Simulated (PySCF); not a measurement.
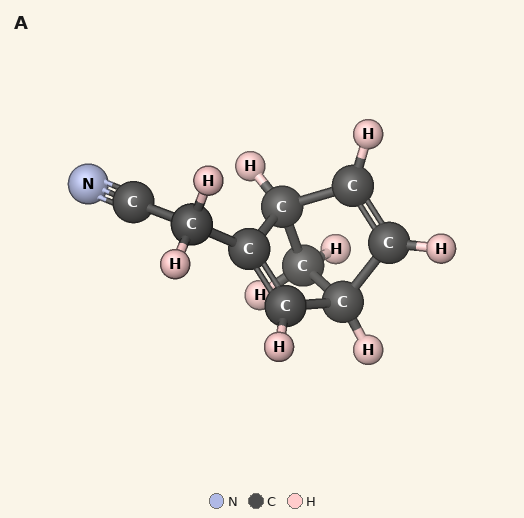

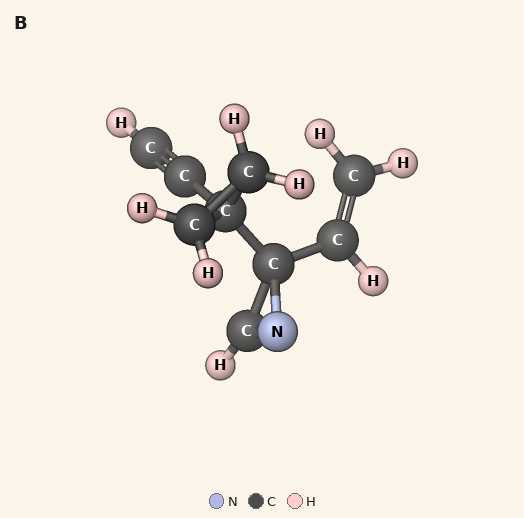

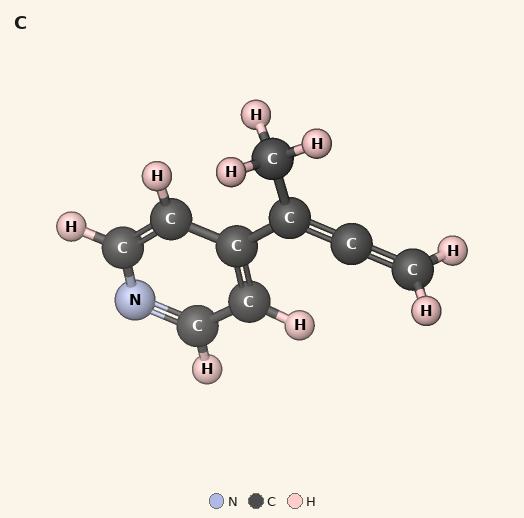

3 stationary structures of one formula. Geometries: PBE0-D3(BJ)/def2-SVP. Electronic energies: PBE0-D3(BJ)/def2-SVP (PySCF 2.14.0), without zero-point energy. No frequency run is at hand to confirm each as a minimum. Each is one conformer, not always the lowest.

Which structure is the most stable?

Answer. C is lowest; A lies 62.9 kJ/mol above it, B lies 375.5 kJ/mol above it. A is `N#CCC1=C[C@@H]2C=C[C@H]1C2`, B is `C#CC1([C@]2(C=C)C=N2)CC1`, C is `C=C=C(C)c1ccncc1`.

Cost: 3 timed runs behind this (PBE0-D3(BJ)/def2-SVP geometry optimisation; inputs of 19 atoms) took 2.8 to 3.5 min of wall time each, on one thread (processor not recorded).
